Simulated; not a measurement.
# Static equation of state of antifluorite-type Na2S, size series (96 atoms)

The cell holds 96 atoms: 32 S and 64 Na. Cell: a = 13.138 Å, b = 13.137 Å, c = 13.137 Å, α = 90.0°, β = 90.0°, γ = 90.0°. It derives from Na2S (antifluorite-type), repeated 2×2×2. The starting structure: Antifluorite-type Na2S (a = 6.54 Å), 2 x 2 x 2 conventional cells; every coordinate displaced by a Gaussian of 0.03 Å.

Calculated with an electronic-structure code: Kohn-Sham DFT, PBE, PAW (set soft_2), plane waves; cutoff 420 eV, Γ point, fixed occupations. Cell and atoms were relaxed first, to V0 = 23.617 Å³ an atom at a residual P0 = -0.001 GPa. The cell was then scaled evenly, and the atoms were relaxed at each volume.

| volume (Å³/atom) | pressure (GPa) |
| --- | --- |
| 21.256 | ? |
| 22.200 | 1.982 |
| 22.909 | 0.9119 |
| 24.326 | -0.7814 |
| 25.034 | -1.447 |

Task: Fit the third-order Birch–Murnaghan equation to the rows given and extrapolate to the withheld row.

Worked fit:

Take the Eulerian strain f = ½[(V0/V)^(2/3) − 1] and the normalised pressure F = (P − P0) / [3f(1 + 2f)^(5/2)]. The third-order Birch–Murnaghan equation is then the line F = B0 + (3/2)B0(B′ − 4) f, so u = f and v = F.

| u = f | v = F (GPa) |
| --- | --- |
| 0.0210567 | 28.3183 |
| 0.0102570 | 28.1916 |
| -0.00975654 | 28.0157 |
| -0.0190503 | 27.8832 |

With n = 4: mean u = 6.2672e-4, mean v = 28.1022, Σ(u − ū)² = 0.0010051, Σ(u − ū)(v − v̄) = 0.010483. Slope b = 0.010483 / 0.0010051 = 10.430; intercept a = v̄ − b ū = 28.096.

So B0 = a = 28.1 GPa and B′ = 4 + 2b/(3a) = 4.25. At the withheld volume f = 0.03638, F = a + b f = 28.48 GPa, and P = P0 + 3f(1 + 2f)^(5/2) F.

Prediction at 21.256: 3.704 GPa. The run gave 3.709 GPa, so the fit is low by 0.0047 GPa (0.13 % of the value).

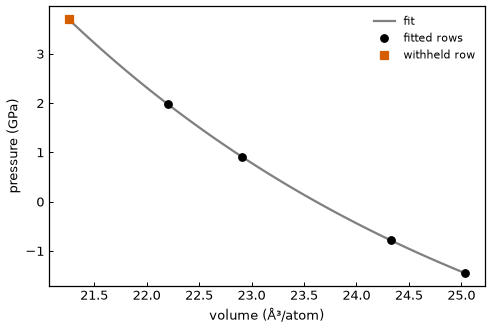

The fit, the rows that it rests on and the withheld row.

B′ = 4.2 lies in the range of 3 to 6 that is common for dense crystals. Among the rows given, the largest miss of the fit is at 25.034, by 7.2e-4 GPa (0.014 % of the range of the table).

Limits: Static cells at zero temperature; the cell shape is held. The program notes that the SCF threshold of these relaxations is loose for the stress. Only the Γ point is sampled, in a cell whose shortest periodic width is 13 Å.

Wall times in the study that this comes from, which may hold more runs than are used here (PBE, Na2S, 96 atoms, k-mesh 1×1×1, cutoff 420 eV), all on 4 threads of Arm Neoverse V2, shared host:

| run | runs | wall time |
| --- | --- | --- |
| SCF and DOS | 1 | 35 s |
| relaxation of atoms | 5 | 43 to 55 s each |

[Hosts, paths, dates, database ids (printed as entryN), source tags and the programs' standing remarks are cut or masked in the printed files.]
